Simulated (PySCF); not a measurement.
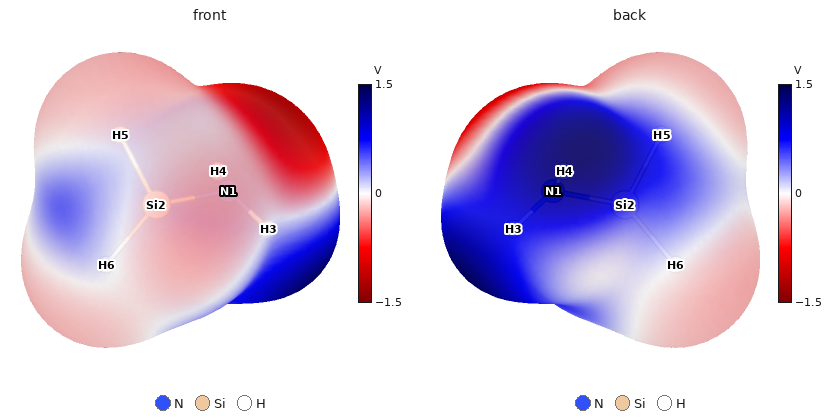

The picture shows: H4NSi (doublet). The electrostatic potential painted on the density surface at 0.001 e/bohr³, seen from the front and from behind; the colour scale runs from red (negative) to blue (positive).

Geometry: GFN2-xTB.

The calculation used UKS B3LYP, pcH-1 on H N Si, non-relativistic, mean-field spin-orbit, GIAO in PySCF.

```
atom    x (Å)    y (Å)    z (Å)
   N  -0.8908  -0.1017   0.1823
  Si   0.8093   0.1415   0.3158
   H  -1.5170   0.6514   0.4165
   H  -1.2505  -0.6012  -0.6204
   H   1.4317  -1.1728   0.3049
   H   1.4205   1.0848  -0.6208
```

Where is the surface potential most negative and most positive?

The most negative region (about −1.2 V) lies over N1, the most positive (about +1.4 V) over H3 and H4. N1 is a likely acceptor of a hydrogen bond.

The PySCF run behind this (6 atoms in its input) needed 8.5 s (wall time) on one thread of Arm Neoverse V2, with a peak memory of 0.32 GiB. The host was shared with other jobs, which can slow a run.
